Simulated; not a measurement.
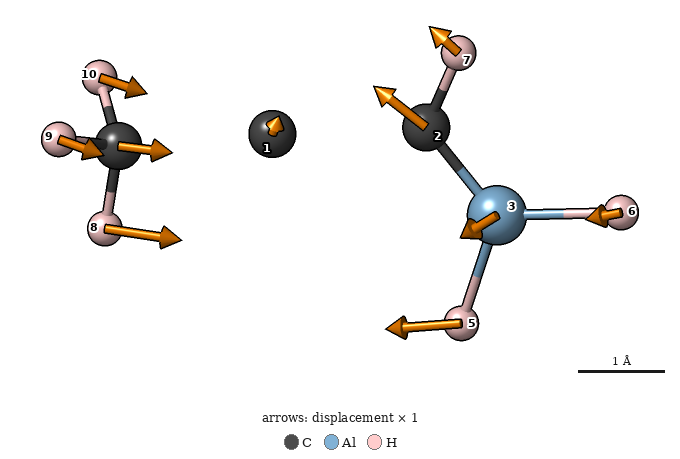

A relaxation of C3H6Al (charge +1). The starting structure is drawn; orange arrows show the displacements, at their true length. The two geometries are superimposed by the best rigid fit.

A ball-and-stick model, seen at a tilt.



Computed with RKS PBE-D4/def2-SVP.

Input
```yaml
crystal:
  periodic: [false, false, false]
  atoms:
    - {symbol: C, position_ang: [0.439628, -0.245961, 0.212861]}
    - {symbol: C, position_ang: [-0.949025, 0.832551, 0.902927]}
    - {symbol: Al, position_ang: [-1.906082, 1.290005, 0.086076]}
    - {symbol: C, position_ang: [1.811000, -1.328395, -0.546801]}
    - {symbol: H, position_ang: [-1.958207, 0.995187, -1.404148]}
    - {symbol: H, position_ang: [-3.037104, 2.159378, 0.610843]}
    - {symbol: H, position_ang: [-0.985453, 1.090059, 1.959221]}
    - {symbol: H, position_ang: [1.652744, -1.437715, -1.623784]}
    - {symbol: H, position_ang: [2.790073, -0.869429, -0.382427]}
    - {symbol: H, position_ang: [1.805483, -2.322140, -0.090060]}
basis:
  gaussian: {orbitals: def2-SVP}
total_charge: 1
hamiltonian: {xc: pbe, dispersion: d4}
relax: {f_tol: 0.03, max_steps: 250}
```

Command:
```bash
dft run in.yaml --threads 2 --pin off --events-out ev --progress --plain --max-ram 4352MiB
```

> What happened in the run?

The largest moves after the best rigid fit, 0.95 Å, are those of H5 and H8. By element the largest moves are H 0.95 Å, C 0.80 Å, Al 0.58 Å. Among the contacts that change: C2–Al3 1.339 → 2.130 Å, C1–C2 1.889 → 1.249 Å, C1–C4 1.905 → 1.438 Å, C1–Al3 2.807 → 2.547 Å. New bonds form, among them: C1–C2 (1.89 → 1.25 Å), C1–C4 (1.91 → 1.44 Å). Bond angles that change, for instance: H5–Al3–H6 115.1° → 141.0°, C2–Al3–H6 121.1° → 103.2°, C2–Al3–H5 123.8° → 115.7°. The energy falls by 353.9 kcal/mol in 14 geometry steps. The largest force component goes from 31 to 0.029 eV/Å. The run took 26 s on 2 threads of Intel Xeon Platinum 8259CL @ 2.50GHz (shared host).
